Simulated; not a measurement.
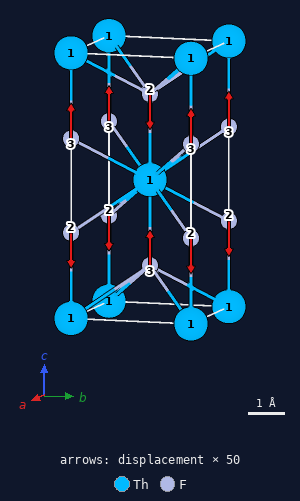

This is a relaxation of a crystal of ThF$_{2}$ (built on the MoSi2 type) (coarse preliminary run). The starting structure is drawn; red arrows show the displacements (the part carried along by the change of the cell is left out), magnified 50 times.

A ball-and-stick model of the conventional cell (2 times the calculation's cell), seen slightly off an axis. Lengths and directions refer to the drawn axes.

Case: volume 15.332 Å^3/atom.

Theory: DFT PBEsol, scalar-relativistic, plane waves, PAW. Set-up: plane-wave cutoff 420 eV; k-point mesh 8 × 8 × 8; occupations gaussian; smearing width 0.05 eV; no spin polarisation; cell relaxed at fixed volume; force threshold 0.01 eV/Å; at most 40 steps.

### What happened in the run?

After 3 accepted moves (4 points after the start) the energy has fallen by 4.0 meV per cell of the calculation. Largest force component: 0.1 eV/Å at the start, 0.0048 eV/Å at the end. The pressure goes from −0.67 to 0.57 GPa. The SCF was repeated once at an unchanged geometry on a basis and grid sized afresh for the cell, which shifted the energy by 0.2 meV per cell of the calculation at most. The largest moves relative to the cell, 0.021 Å, are those of F2 and F3. F2 goes along −c. Th stays in place. The drawn cell changes at constant volume: a = b 3.506 → 3.518 Å (+0.3 %), c 7.483 → 7.431 Å (−0.7 %). Near-neighbour distances that change, for instance: Th1–F2 2.417 → 2.379 Å, Th1–F2 (another image) 2.811 → 2.824 Å, Th1–Th1 3.506 → 3.518 Å. The space group stays I4/mmm (No. 139). The run took of the order of 27 core-seconds on a shared host.
